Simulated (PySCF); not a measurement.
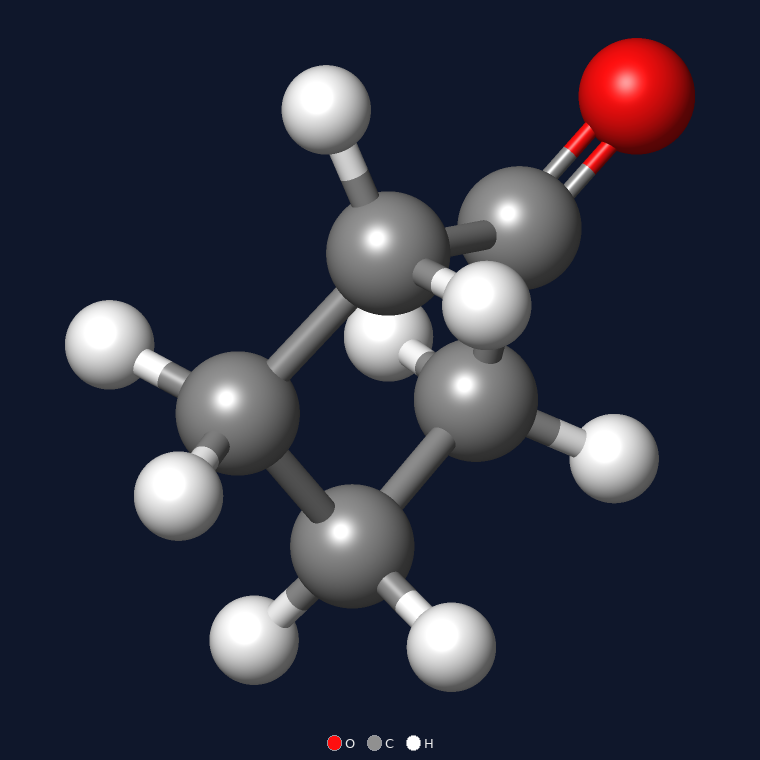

Figure drawn from computed geometries.

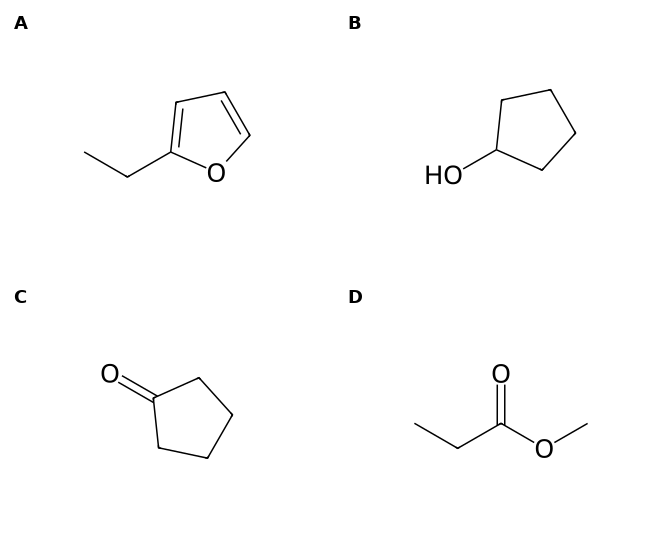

**Which structural formula matches the 3D model?**

C, `O=C1CCCC1`.

Cost: 4 timed runs behind this (inputs of 14 to 16 atoms) took 38 to 85 s of wall time each, on one thread of Intel Xeon at 2.3 GHz (where recorded). Some hosts were shared with other jobs, which can slow a run.
